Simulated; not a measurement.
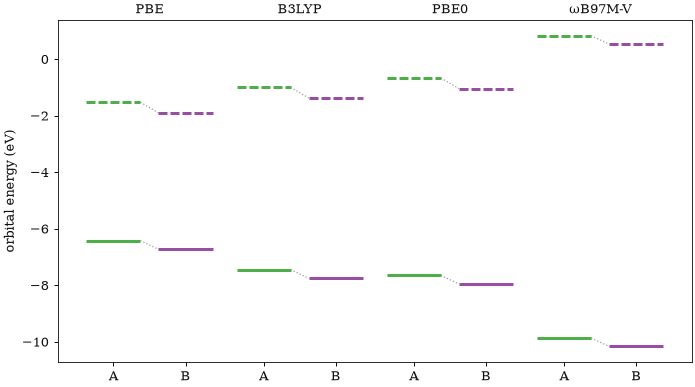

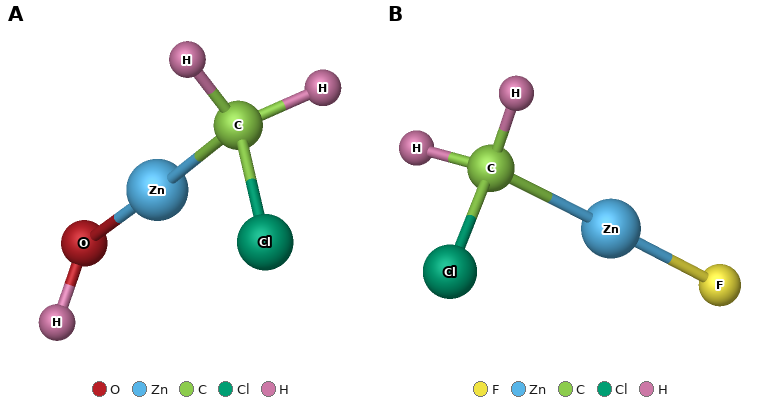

One change: A, CH₃ClOZn (SMILES [OH][Zn][CH2]Cl), becomes B, CH₂ClFZn (SMILES [F][Zn][CH2]Cl). OH on Zn is replaced by F. HOMO (solid) and LUMO (dashed) computed in def2-TZVPP at PBE0-D4/def2-TZVP geometries, both minima by their frequencies, gas phase. Empty levels above zero depend strongly on the basis.

Q: What does the change do to HOMO and LUMO?

A: PBE: the HOMO falls by 0.31 eV, the LUMO falls by 0.38 eV, and the separation goes from 4.90 to 4.82 eV. B3LYP: the HOMO falls by 0.31 eV, the LUMO falls by 0.38 eV, and the separation goes from 6.44 to 6.38 eV. PBE0: the HOMO falls by 0.31 eV, the LUMO falls by 0.37 eV, and the separation goes from 6.98 to 6.92 eV. ωB97M-V: the HOMO falls by 0.29 eV, the LUMO falls by 0.30 eV, and the separation goes from 10.70 to 10.69 eV.

Q: Do the functionals agree on the effect?

A: They agree on the direction for both levels; the HOMO shift lies between −0.31 and −0.29 eV and the LUMO shift between −0.38 and −0.30 eV, while the separations themselves differ by up to 5.9 eV between functionals.

Caveats: one conformer of each flexible molecule.
